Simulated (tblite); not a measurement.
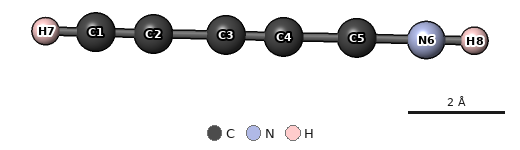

Starting structure of C$_{5}$H$_{2}$N (charge +1). A ball-and-stick model, seen at a tilt.

Level of theory: tblite 0.8.0, GFN2-xTB geometry optimisation, gas phase.

```xyz
8

C     2.8763   -1.7022   -0.6490
C     1.8503   -1.0950   -0.4228
C     0.5651   -0.3334   -0.1081
C    -0.4573    0.2775    0.1150
C    -1.7568    1.0379    0.4325
N    -2.9935    1.7693    0.7086
H     3.7668   -2.2285   -0.8604
H    -3.8418    2.2839    0.9150
```

Predict the outcome.

H8 moves most after the best rigid fit: 0.44 Å. By element the largest moves are H 0.44 Å, N 0.43 Å, C 0.27 Å. Near-neighbour distances that change, for instance: C5–N6 1.463 → 1.159 Å, C4–C5 1.539 → 1.318 Å, C2–C3 1.527 → 1.334 Å, C3–C4 1.212 → 1.231 Å. After 15 geometry steps the energy has fallen by 112.9 kcal/mol.

History of the run:

```csv
step,"E − E(0), kcal/mol"
0,0.00
1,-47.26
2,-65.99
3,-75.50
4,-98.56
5,-106.50
6,-110.16
7,-112.47
8,-112.66
9,-112.69
10,-112.84
11,-112.85
12,-112.85
13,-112.85
14,-112.85
15,-112.85
```

The structure at the end:

```xyz
8

C     2.6472   -1.5661   -0.5998
C     1.6229   -0.9590   -0.3618
C     0.4973   -0.2924   -0.1001
C    -0.5411    0.3220    0.1416
C    -1.6530    0.9807    0.4012
N    -2.6306    1.5592    0.6295
H     3.5378   -2.0942   -0.8065
H    -3.4714    2.0592    0.8268
```

After the run, drawn alike:

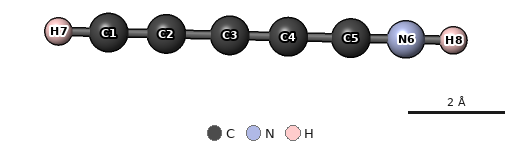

Cost: the GFN2-xTB geometry optimisation behind this (8 atoms in its input) took 0.04 s on one thread of Arm Neoverse V2, with a peak memory of 0.18 GiB. The host was shared with other jobs, which can slow a run.
